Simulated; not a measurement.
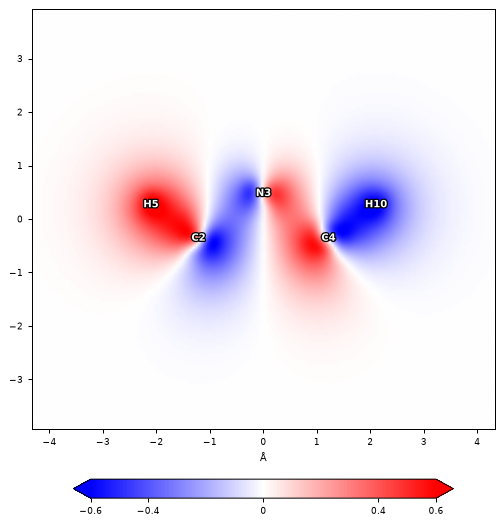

*C$_{2}$H$_{7}$LiN (charge +1). The HOMO−1 on the plane of atoms C2, N3 and C4 (values in Å⁻³ᐟ²; the overall sign is arbitrary).*

Geometry: PBE0-D4/def2-TZVP.

Theory: RKS PBE0-D4/def2-TZVPPD.

```xyz
11

Li    0.0030    2.0798   -0.9994
C     1.0669   -0.4806   -0.4278
N     0.1617    0.5256    0.1600
C    -1.1634   -0.0593    0.4419
H     2.0666   -0.0617   -0.5530
H     0.6893   -0.7894   -1.4049
H     1.1416   -1.3733    0.1995
H     0.5617    0.7919    1.0567
H    -1.6449   -0.3485   -0.4946
H    -1.7960    0.6680    0.9532
H    -1.0865   -0.9524    1.0684
```

What is the character of this orbital?

Answer. It lies mainly on C2 (about 25 %), C4 (about 25 %), H5 (about 15 %), H10 (about 15 %) and N3 (about 10 %). Its energy is −14.95 eV.

The PBE0-D4/def2-TZVPPD run behind this (11 atoms in its input) took 2.2 s of wall time on 4 threads of Arm Neoverse V1. The host was shared with other jobs. The program was a development build.
